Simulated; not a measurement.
# BH3OS: the cost of one run

Method: UKS PBE-D4/cc-pVDZ.

## 1. The system as given

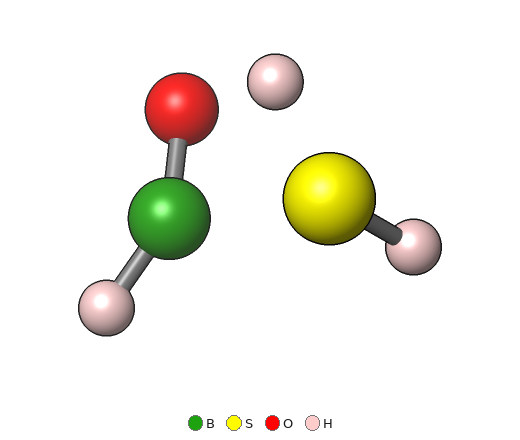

The starting structure, seen from a chosen angle (boron green, sulfur yellow, oxygen red, hydrogen pink).

As a file:

```xyz
6

B    -0.3340    0.7773   -0.2711
S     1.1827   -0.5727    0.5886
O    -0.7588   -0.0449   -1.1393
H     0.0742   -0.9388   -0.7760
H    -0.5094    1.8535    0.1040
H     0.3454   -1.0743    1.4937
```

## 2. A restrained relaxation towards end A

Springs on the bonds that form and break draw the guess towards this end; the thresholds are loose.

Input file input.yaml:

```yaml
crystal:
  periodic: [false, false, false]
  atoms:
    - { symbol: B, position_ang: [-0.334, 0.7773, -0.2711] }
    - { symbol: S, position_ang: [1.1827, -0.5727, 0.5886] }
    - { symbol: O, position_ang: [-0.7588, -0.0449, -1.1393] }
    - { symbol: H, position_ang: [0.0742, -0.9388, -0.776] }
    - { symbol: H, position_ang: [-0.5094, 1.8535, 0.104] }
    - { symbol: H, position_ang: [0.3454, -1.0743, 1.4937] }
magnetization:
  spin_polarized: true
basis:
  gaussian: { orbitals: cc-pVDZ }
hamiltonian:
  xc: pbe
  dispersion: d4
relax:
  f_tol: 0.15
  max_steps: 25
  restrain:
    - { distance: [3, 1], at: 2.66, k: 30.0 }
    - { distance: [0, 1], at: 1.89, k: 30.0 }
    - { distance: [3, 2], at: 0.97, k: 30.0 }
```

Run with:

```console
> dft run input.yaml --threads 2 --pin off --max-ram 3072MiB --backend cpu --events-out ev --progress --plain --runs-dir out
```

What time and memory should one allow on 2 threads of Intel Xeon Platinum 8488C (Sapphire Rapids), shared host?

About 8.6 s, with a peak of 0.16 GiB.
